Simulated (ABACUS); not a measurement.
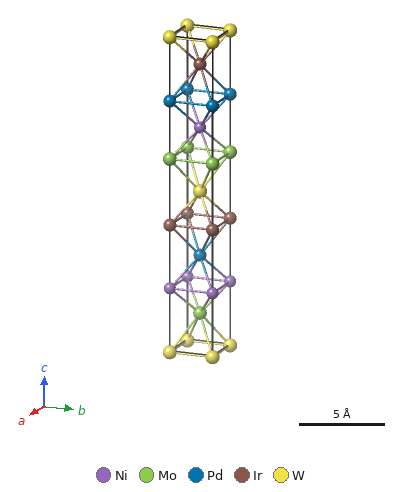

*The input geometry (ball-and-stick view of the cell 2 times as large as that of the calculation, set on its symmetry axes, seen slightly off an axis). An atom can appear more than once, as a periodic image.*

Near neighbours in the periodic cell (some may lie outside the picture): Ni has 4 Mo at 2.60 Å, 4 Ni at 2.74 Å and 4 Pd at 2.67 Å; Mo has 4 Mo at 2.74 Å, 4 Ni at 2.60 Å and 4 W at 2.94 Å; Pd has 4 Ir at 2.83 Å, 4 Ni at 2.67 Å and 4 Pd at 2.74 Å; Ir has 4 Ir at 2.74 Å, 4 Pd at 2.83 Å and 4 W at 2.69 Å; W has 4 Ir at 2.69 Å, 4 Mo at 2.94 Å and 4 W at 2.74 Å.

## Geometry relaxation of NiMoIrPdW (part 1 of 4)

- system: NiMoIrPdW (I4mm, 5 atoms in the cell)
- method: Kohn-Sham DFT of a periodic cell, PBE, SPMS ONCV 1.0 PBE (ABACUS 3.10.1)

The structure was built on a prototype by a generator; it need not be a known phase. The run did not end well.

**Input file**
```
INPUT_PARAMETERS
suffix              NiMoIrPdW
calculation         cell-relax
basis_type          lcao
pseudo_dir          ./
orbital_dir         ./
symmetry            1
dft_functional      pbe
ecutwfc             100
pseudo_rcut         7
nspin               2
nbands              52
ks_solver           scalapack_gvx
smearing_method     fd
smearing_sigma      0.00367493
scf_thr             1e-07
scf_nmax            100
mixing_type         broyden
mixing_beta         0.4
cal_force           1
cal_stress          1
out_mul             1
relax_nmax          60
force_thr_ev        0.01
relax_method        cg
out_stru            1
stress_thr          0.5
```

**File STRU**
```
ATOMIC_SPECIES
Ni 58.6934 28_Ni_18_1.7_2.2_pbe_n_v1.0.upf
Mo 95.9500 42_Mo_14_2.0_2.6_pbe_n_v1.0.upf
Pd 106.4200 46_Pd_18_1.9_2.2_pbe_n_v1.0.upf
Ir 192.2170 77_Ir_17_2.5_2.6_pbe_n_v1.0.upf
W 183.8400 74_W_14_2.3_2.5_pbe_n_v1.0.upf

NUMERICAL_ORBITAL
Ni_confined-atom_7au_4s3p3d1f.orb
Mo_confined-atom_7au_4s3p3d1f.orb
Pd_confined-atom_7au_4s3p3d1f.orb
Ir_confined-atom_7au_4s3p3d1f.orb
W_confined-atom_7au_4s3p3d1f.orb

LATTICE_CONSTANT
18.7229624686

LATTICE_VECTORS
-0.1382794194 0.1382794194 0.9806924107
0.1382794194 -0.1382794194 0.9806924107
0.1382794194 0.1382794194 -0.9806924107

ATOMIC_POSITIONS
Cartesian

Ni
0.0
1
0.0000000000 0.0000000000 0.3895702532 1 1 1 mag 1

Mo
0.0
1
0.0000000000 0.0000000000 1.1949148609 1 1 1 mag 1

Pd
0.0
1
0.0000000000 0.0000000000 1.5555743018 1 1 1 mag 0

Ir
0.0
1
0.0000000000 0.0000000000 0.7834555530 1 1 1 mag 0.6

W
0.0
1
0.0000000000 0.0000000000 1.9528527974 1 1 1 mag 0
```

**File KPT**
```
K_POINTS
0
Gamma
10 10 10 0 0 0
```

Run as:
```bash
OMP_NUM_THREADS=1 mpirun -np 4 abacus > log
```

**Output**
```
ABACUS v3.10.1

               Atomic-orbital Based Ab-initio Computation at UStc

 ------------------------------------------------------------------------------------

 READING GENERAL INFORMATION
                           global_out_dir = OUT.NiMoIrPdW/
                           global_in_card = INPUT
                               pseudo_dir = ./
                              orbital_dir = ./
                                    DSIZE = 4
                                    GSIZE = 1

 READING UNITCELL INFORMATION
                                    ntype = 5
                  lattice constant (Bohr) = 18.723
              lattice constant (Angstrom) = 9.90776

 READING ATOM TYPE 1
                               atom label = Ni
                      L=0, number of zeta = 4
                      L=1, number of zeta = 3
                      L=2, number of zeta = 3
                      L=3, number of zeta = 1
             number of atom for this type = 1
               magnetization of element 1 = 1

 READING ATOM TYPE 2
                               atom label = Mo
                      L=0, number of zeta = 4
                      L=1, number of zeta = 3
                      L=2, number of zeta = 3
                      L=3, number of zeta = 1
             number of atom for this type = 1
               magnetization of element 2 = 1

 READING ATOM TYPE 3
                               atom label = Pd
                      L=0, number of zeta = 4
                      L=1, number of zeta = 3
                      L=2, number of zeta = 3
                      L=3, number of zeta = 1
             number of atom for this type = 1
               magnetization of element 3 = 0

 READING ATOM TYPE 4
                               atom label = Ir
                      L=0, number of zeta = 4
                      L=1, number of zeta = 3
                      L=2, number of zeta = 3
                      L=3, number of zeta = 1
             number of atom for this type = 1
               magnetization of element 4 = 0.6

 READING ATOM TYPE 5
                               atom label = W
                      L=0, number of zeta = 4
                      L=1, number of zeta = 3
                      L=2, number of zeta = 3
                      L=3, number of zeta = 1
             number of atom for this type = 1
               magnetization of element 5 = 0

                        TOTAL ATOM NUMBER = 5
CARTESIAN COORDINATES ( UNIT =      18.722962468600 Bohr ).
    atom                   x                   y                   z     mag                  vx                  vy                  vz
tauc_Ni1            0.0000000000        0.0000000000        0.3895702532  1.0000        0.0000000000        0.0000000000        0.0000000000
tauc_Mo1            0.0000000000        0.0000000000        1.1949148609  1.0000        0.0000000000        0.0000000000        0.0000000000
tauc_Pd1            0.0000000000        0.0000000000        1.5555743018  0.0000        0.0000000000        0.0000000000        0.0000000000
tauc_Ir1            0.0000000000        0.0000000000        0.7834555530  0.6000        0.0000000000        0.0000000000        0.0000000000
tauc_W1            0.0000000000        0.0000000000        1.9528527974  0.0000        0.0000000000        0.0000000000        0.0000000000

                          Volume (Bohr^3) = 492.302
                             Volume (A^3) = 72.9515

 Lattice vectors: (Cartesian coordinate: in unit of a_0)
            -0.138279           +0.138279           +0.980692
            +0.138279           -0.138279           +0.980692
            +0.138279           +0.138279           -0.980692
 Reciprocal vectors: (Cartesian coordinate: in unit of 2 pi/a_0)
                   +0            +3.61587           +0.509844
             +3.61587                  +0           +0.509844
             +3.61587            +3.61587                  +0
 The esolver type has been set to : ksdft_lcao

                PAO radial cut off (Bohr) = 7

 Read in pseudopotential file is 28_Ni_18_1.7_2.2_pbe_n_v1.0.upf
                     pseudopotential type = NC
          exchange-correlation functional = PBE
                 nonlocal core correction = 1
                        valence electrons = 18
                                     lmax = 2
                           number of zeta = 4
                     number of projectors = 6
                           L of projector = 0
                           L of projector = 0
                           L of projector = 1
                           L of projector = 1
                           L of projector = 2
                           L of projector = 2
                PAO radial cut off (Bohr) = 7

 Read in pseudopotential file is 42_Mo_14_2.0_2.6_pbe_n_v1.0.upf
                     pseudopotential type = NC
          exchange-correlation functional = PBE
                 nonlocal core correction = 1
                        valence electrons = 14
                                     lmax = 2
                           number of zeta = 4
                     number of projectors = 6
                           L of projector = 0
                           L of projector = 0
                           L of projector = 1
                           L of projector = 1
                           L of projector = 2
                           L of projector = 2
                PAO radial cut off (Bohr) = 7

 Read in pseudopotential file is 46_Pd_18_1.9_2.2_pbe_n_v1.0.upf
                     pseudopotential type = NC
          exchange-correlation functional = PBE
                 nonlocal core correction = 1
                        valence electrons = 18
                                     lmax = 2
                           number of zeta = 3
                     number of projectors = 6
                           L of projector = 0
                           L of projector = 0
                           L of projector = 1
                           L of projector = 1
                           L of projector = 2
                           L of projector = 2
                PAO radial cut off (Bohr) = 7

 Read in pseudopotential file is 77_Ir_17_2.5_2.6_pbe_n_v1.0.upf
                     pseudopotential type = NC
          exchange-correlation functional = PBE
                 nonlocal core correction = 1
                        valence electrons = 17
                                     lmax = 3
                           number of zeta = 4
                     number of projectors = 8
                           L of projector = 0
                           L of projector = 0
                           L of projector = 1
                           L of projector = 1
                           L of projector = 2
                           L of projector = 2
                           L of projector = 3
                           L of projector = 3
                PAO radial cut off (Bohr) = 7

 Read in pseudopotential file is 74_W_14_2.3_2.5_pbe_n_v1.0.upf
                     pseudopotential type = NC
          exchange-correlation functional = PBE
                 nonlocal core correction = 1
                        valence electrons = 14
                                     lmax = 3
                           number of zeta = 4
                     number of projectors = 8
                           L of projector = 0
                           L of projector = 0
                           L of projector = 1
                           L of projector = 1
                           L of projector = 2
                           L of projector = 2
                           L of projector = 3
                           L of projector = 3
     initial pseudo atomic orbital number = 49
 The readin total magnetization is 2.6

 SETUP THE ELECTRONS NUMBER
            electron number of element Ni = 18
      total electron number of element Ni = 18
            electron number of element Mo = 14
      total electron number of element Mo = 14
            electron number of element Pd = 18
      total electron number of element Pd = 18
            electron number of element Ir = 17
      total electron number of element Ir = 17
             electron number of element W = 14
       total electron number of element W = 14
            AUTOSET number of electrons:  = 81
                           occupied bands = 41
                                   NLOCAL = 175
                                   NBANDS = 52
                                   NBANDS = 52
                                   NLOCAL = 175

%%%%%%%%%%%%%%%%%%%%%%%%%%%%%%%%%%%%%%%%%%%%%%%%%%%%%%%%%%%%%%%%%%%%%%%%%%%%%%%%%%%%%%%%%%%%%%%%%%%%%%%%%%
 Warning: the number of valence electrons in pseudopotential > 10 for Ni: [Ar] 3d8 4s2
 Warning: the number of valence electrons in pseudopotential > 6 for Mo: [Kr] 4d5 5s1
 Warning: the number of valence electrons in pseudopotential > 10 for Pd: [Kr] 4d10
 Warning: the number of valence electrons in pseudopotential > 9 for Ir: [Xe] 4f14 5d7 6s2
 Warning: the number of valence electrons in pseudopotential > 6 for W: [Xe] 4f14 5d4 6s2
 Pseudopotentials with additional electrons can yield (more) accurate outcomes, but may be less efficient.
 If you're confident that your chosen pseudopotential is appropriate, you can safely ignore this warning.
%%%%%%%%%%%%%%%%%%%%%%%%%%%%%%%%%%%%%%%%%%%%%%%%%%%%%%%%%%%%%%%%%%%%%%%%%%%%%%%%%%%%%%%%%%%%%%%%%%%%%%%%%%

 SETUP THE PLANE WAVE BASIS
 energy cutoff for charge/potential (unit:Ry) = 400
            fft grid for charge/potential = [ 120, 120, 120 ]
                        fft grid division = [ 3, 3, 3 ]
        big fft grid for charge/potential = [ 40, 40, 40 ]
                                     nbxx = 16000
                                     nrxx = 432000

 SETUP PLANE WAVES FOR CHARGE/POTENTIAL
                    number of plane waves = 66513
                         number of sticks = 4283

 PARALLEL PW FOR CHARGE/POTENTIAL
     PROC   COLUMNS(POT)             PW
        1           1071          16629
        2           1070          16628
        3           1071          16628
        4           1071          16628
 --------------- sum -------------------
        4           4283          66513
                            number of |g| = 3672
                                  max |g| = 3550.86
                                  min |g| = 4.15905

----------- Double Check Mixing Parameters Begin ------------
mixing_type: broyden
mixing_beta: 0.4
mixing_gg0: 1
mixing_gg0_min: 0.1
mixing_beta_mag: 1.6
mixing_gg0_mag: 0
mixing_ndim: 8
----------- Double Check Mixing Parameters End ------------

 LATTICE VECTORS: (CARTESIAN COORDINATE: IN UNIT OF A0)
            -0.138279           +0.138279           +0.980692
            +0.138279           -0.138279           +0.980692
            +0.138279           +0.138279           -0.980692
                       right hand lattice = 1
                                   NORM_A = 1
                                   NORM_B = 1
                                   NORM_C = 1
                           ALPHA (DEGREE) = 164.103
                           BETA  (DEGREE) = 164.103
                           GAMMA (DEGREE) = 22.5545

 The lattice vectors have been changed (STRU_SIMPLE.cif)

(for optimal symmetric configuration:)
                             BRAVAIS TYPE = 6
                     BRAVAIS LATTICE NAME = 06. Tetrogonal I (body-centered)
                                    ibrav = 6
                                    IBRAV = 6
                                  BRAVAIS = BODY CENTERED TETROGONAL CELL
                       LATTICE CONSTANT A = 0.276559
                                C/A RATIO = 7.09211
Original cell was already a primitive cell.
                        ROTATION MATRICES = 16
              PURE POINT GROUP OPERATIONS = 8
                   SPACE GROUP OPERATIONS = 8
                                       C2 = 1
                                       C3 = 0
                                       C4 = 2
                                       C6 = 0
                                       S1 = 4
                                       S3 = 0
                                       S4 = 0
                                       S6 = 0
                              POINT GROUP = C_4v
                                       C2 = 1
                                       C3 = 0
                                       C4 = 2
                                       C6 = 0
                                       S1 = 4
                                       S3 = 0
                                       S4 = 0
                                       S6 = 0
               POINT GROUP IN SPACE GROUP = C_4v

 SETUP K-POINTS
                                    nspin = 2
                   Input type of k points = Monkhorst-Pack(Gamma)
                                   nkstot = 1000
                       right hand lattice = 1
(for reciprocal lattice: )
                             BRAVAIS TYPE = 6
                     BRAVAIS LATTICE NAME = 06. Tetrogonal I (body-centered)
                                    ibrav = 6
                       right hand lattice = 1
(for k-lattice: )
                             BRAVAIS TYPE = 6
                     BRAVAIS LATTICE NAME = 06. Tetrogonal I (body-centered)
                                    ibrav = 6
                       right hand lattice = 1
                        ROTATION MATRICES = 16
                               nkstot_ibz = 102
K-POINTS REDUCTION ACCORDING TO SYMMETRY
     IBZ    DIRECT_X    DIRECT_Y    DIRECT_Z  WEIGHT  ibz2bz
       1  0.00000000  0.00000000  0.00000000  0.0010       0
       2 -0.10000000  0.00000000  0.10000000  0.0080       1
       3 -0.20000000  0.00000000  0.20000000  0.0080       2
       4 -0.30000000  0.00000000  0.30000000  0.0080       3
       5 -0.40000000  0.00000000  0.40000000  0.0080       4
       6  0.50000000  0.00000000  0.50000000  0.0040       5
       7  0.10000000  0.10000000 -0.20000000  0.0080      11
       8 -0.10000000 -0.20000000  0.30000000  0.0160      12
       9 -0.10000000 -0.30000000  0.40000000  0.0160      13
      10  0.40000000  0.10000000  0.50000000  0.0160      14
      11  0.50000000  0.10000000  0.40000000  0.0160      15
      12 -0.40000000  0.10000000  0.30000000  0.0160      16
      13 -0.10000000  0.30000000 -0.20000000  0.0160      17
      14 -0.20000000  0.10000000  0.10000000  0.0160      18
      15 -0.10000000  0.10000000  0.00000000  0.0040      19
      16 -0.20000000 -0.20000000  0.40000000  0.0080      22
      17  0.30000000  0.20000000  0.50000000  0.0160      23
      18  0.40000000  0.20000000  0.40000000  0.0160      24
      19  0.50000000  0.20000000  0.30000000  0.0160      25
      20 -0.20000000  0.40000000 -0.20000000  0.0160      26
      21 -0.20000000  0.30000000 -0.10000000  0.0160      27
      22 -0.20000000  0.20000000  0.00000000  0.0040      28
      23  0.30000000  0.30000000  0.40000000  0.0080      33
      24  0.40000000  0.30000000  0.30000000  0.0160      34
      25  0.50000000  0.30000000  0.20000000  0.0160      35
      26 -0.40000000  0.30000000  0.10000000  0.0160      36
      27 -0.30000000  0.30000000  0.00000000  0.0040      37
      28  0.40000000  0.40000000  0.20000000  0.0080      44
      29  0.50000000  0.40000000  0.10000000  0.0160      45
      30 -0.40000000  0.40000000  0.00000000  0.0040      46
[... 72 further k points ...]

                               nkstot now = 102
[... K-POINTS DIRECT COORDINATES: 102 rows ...]

           k-point number in this process = 102
       minimum distributed K point number = 102
[... stars of the k points ...]
                             nks(nspin=2) = 204
                          nkstot(nspin=2) = 204

[... K-POINTS CARTESIAN COORDINATES: 204 rows ...]

[... K-POINTS DIRECT COORDINATES: 204 rows ...]

 SETUP PLANE WAVES FOR WAVE FUNCTIONS
     energy cutoff for wavefunc (unit:Ry) = 100
              fft grid for wave functions = [ 120, 120, 120 ]
                    number of plane waves = 13429
                         number of sticks = 1461

 PARALLEL PW FOR WAVE FUNCTIONS
     PROC   COLUMNS(POT)             PW
        1            365           3357
        2            365           3357
        3            366           3358
        4            365           3357
 --------------- sum -------------------
        4           1461          13429

 SET NONLOCAL PSEUDOPOTENTIAL PROJECTORS
 SET NONLOCAL PSEUDOPOTENTIAL PROJECTORS
 SET NONLOCAL PSEUDOPOTENTIAL PROJECTORS
 SET NONLOCAL PSEUDOPOTENTIAL PROJECTORS
 SET NONLOCAL PSEUDOPOTENTIAL PROJECTORS
 max number of nonlocal projetors among all species is 8

 -------------------------------------------
 STEP OF RELAXATION : 1
 -------------------------------------------

 SETUP SEARCHING RADIUS FOR PROGRAM TO SEARCH ADJACENT ATOMS
                  longest orb rcut (Bohr) = 7
   longest nonlocal projector rcut (Bohr) = 2.62
                     search radius (Bohr) = 19.2
              searching radius is (Bohr)) = 19.2
         searching radius unit is (Bohr)) = 18.7
                         PeriodicBoundary = 1
                        Radius(unit:lat0) = 1.03
                                   glayer = [ 5, 5, 7 ]
                             glayer_minus = [ 4, 4, 6 ]
```

The PBE cell relaxation behind this (5 atoms in its input) was stopped at its time limit after 26 min of wall time on 4 MPI ranks of Intel Xeon Platinum 8488C (Sapphire Rapids). The host was shared with other jobs.
